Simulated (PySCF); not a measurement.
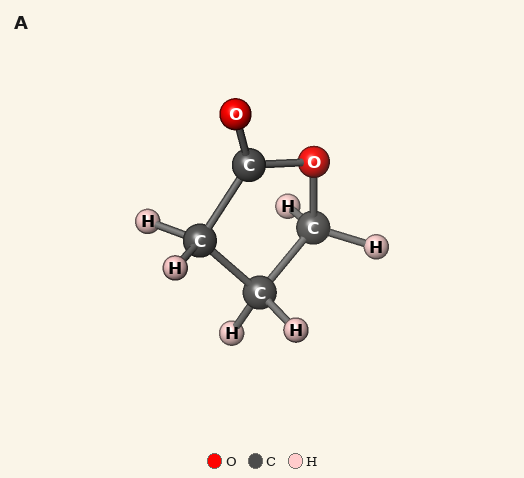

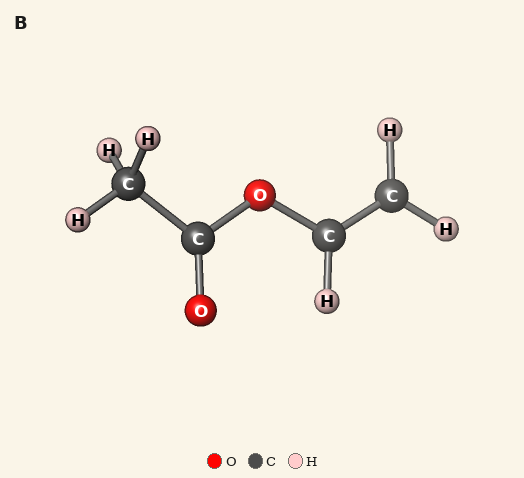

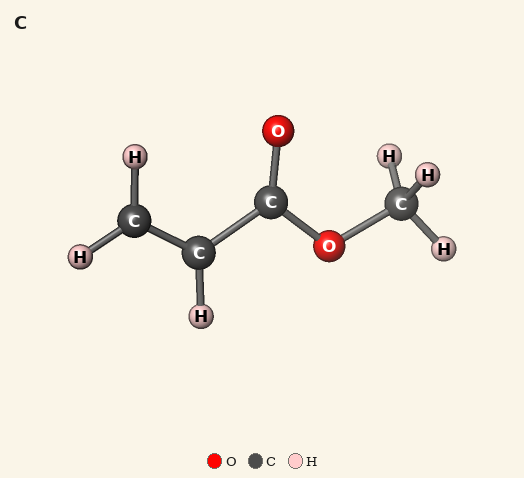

3 stationary structures of one formula. Geometries: PBE0-D3(BJ)/def2-SVP. Electronic energies: PBE0-D3(BJ)/def2-SVP (PySCF 2.14.0), without zero-point energy. No frequency run is at hand to confirm each as a minimum. Each is one conformer, not always the lowest.

**How are they related?**

They are constitutional isomers of C4H6O2: A `O=C1CCCO1`, B `C=COC(C)=O`, C `C=CC(=O)OC`.

**Which is lowest in energy, and by how much?**

A is lowest; B lies 79.0 kJ/mol above it, C lies 91.1 kJ/mol above it.

Run times: 3 timed runs behind this (PBE0-D3(BJ)/def2-SVP geometry optimisation; inputs of 12 atoms) took 30 to 33 s of wall time each, on one thread (processor not recorded).
